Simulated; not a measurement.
## Electronic structure of H$_{4}$PSi$_{2}$ (SMILES [SiH2]1[SiH2][P]1) (doublet) in real space

```yaml
atoms:
  - { symbol: P, position_ang: [-2.0949, 1.5654, -2.6004] }
  - { symbol: Si, position_ang: [-1.3291, 2.3205, -0.5686] }
  - { symbol: Si, position_ang: [-0.0558, 2.6131, -2.4289] }
  - { symbol: H, position_ang: [-1.0000, 1.2687, 0.4270] }
  - { symbol: H, position_ang: [-2.0875, 3.4497, 0.0273] }
  - { symbol: H, position_ang: [1.1315, 1.7590, -2.6864] }
  - { symbol: H, position_ang: [0.0444, 3.9397, -3.0890] }
```

Geometry: B3LYP/6-31G*.

Level of theory: isolated molecule in a Gaussian basis; Kohn-Sham density functional theory, functional PBE0.

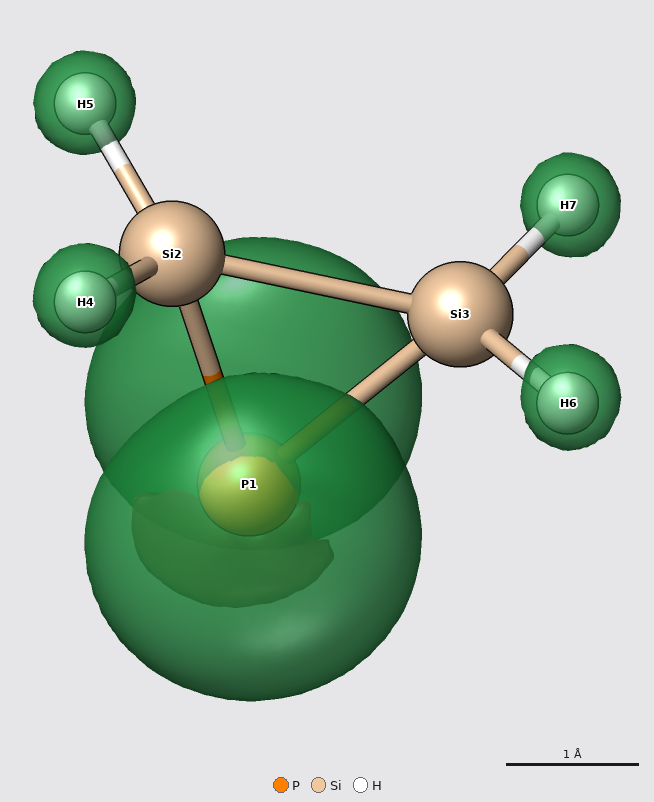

Figure 1. Isosurfaces of the spin density at +0.015 (green) and −0.015 e/Å³ (red), seen at an oblique angle.

### Where is the unpaired spin?

The unpaired spin (1 electron) lies mostly on P1 (about 0.8), in electrons by Hirshfeld's partition.

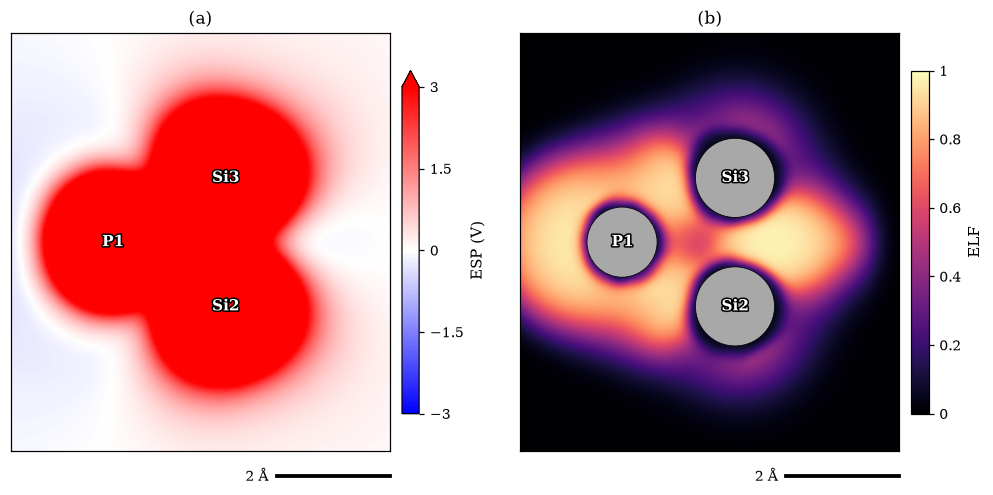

Figure 2. (a) molecular electrostatic potential; (b) ELF on the plane of atoms Si2, P1 and Si3. Grey discs cover the atomic cores in the ELF map.

### What do the fields say about this system?

Atoms in the plane: P and Si. Si–Si (2.27 Å): the ELF peaks at about 0.90 between the atoms (a shared electron pair). Si–P (2.30 Å): the ELF peaks at about 0.85 between the atoms; a covalent bond. The ELF also peaks beside P1, away from the bonds: non-bonding electrons, paired or unpaired. In this plane, outside the dense part of the molecule, the potential is most negative (−0.3 V) near P1.

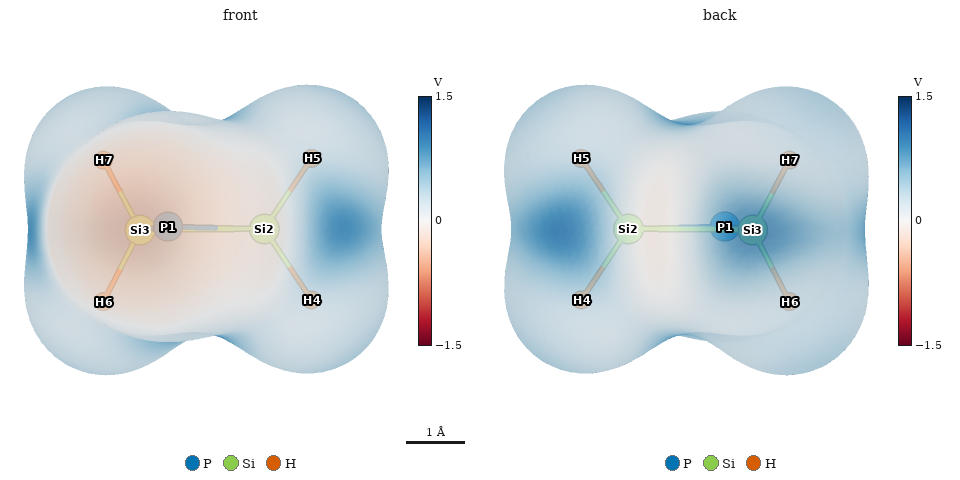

Figure 3. The electrostatic potential painted on the density surface at 0.002 e/bohr³, seen from the front and from behind; red is negative and blue positive.

### Which sites attract a positive test charge, and which a negative one?

A positive charge is drawn to the negative regions and a negative charge to the positive ones. The most negative region (about −0.4 V) lies over P1, the most positive (about +1.0 V) over Si2 and Si3.

### What dipole moment does the calculation give?

Its dipole moment is 0.98 D.

The run behind this (7 atoms in its input) took 7.2 s of wall time on one thread of Intel Xeon 6975P-C (Granite Rapids). Command: `dft run input.yaml --threads 1 --pin off --max-ram 2610MiB --events-out events.jsonl --progress --plain --runs-dir runs`. The host was shared with other jobs. The program was a development build.
